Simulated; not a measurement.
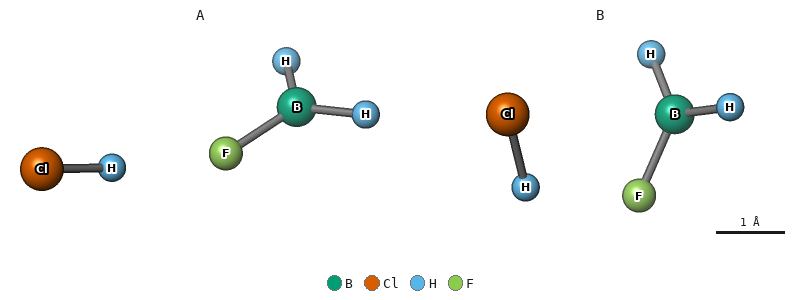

Two geometries of BH₃ClF, drawn at one scale. One is the start of a relaxation, the other its converged end. Style: ball-and-stick. Shown at a tilt.

Theory: RKS BHLYP-D4/6-31G* in the program. Settings: no spin polarisation; force threshold 0.03 eV/Å; at most 50 steps.

### Which of the two is the end point?

Structure A is the relaxed one. The run was meant to prepare an end point of a later path (reaction) calculation, from a guessed geometry; whether the relaxed structure still is that end point isn't judged here. The largest move after the best rigid fit is that of the Cl atom, 1.30 Å. Largest moves by element: Cl 1.30 Å, F 0.80 Å, H 0.69 Å, B 0.39 Å. Near-neighbour distances that change, for instance: Cl–H 1.324 → 1.278 Å. The energy falls by 8.02 kJ/mol in 29 accepted moves (37 points after the start). Largest force component: 1.3 eV/Å at the start, 0.0084 eV/Å at the end. The line search rejected the trial steps at points 2, 7, 9, 14, 16, 22, 29, 36 of the run, counted from 0. The forces were under the threshold at step 18 (counted from 0), but the run went on from there. The run took 67 s on 1 thread of Arm Neoverse V1, on a shared host, peak memory 0.12 GiB.
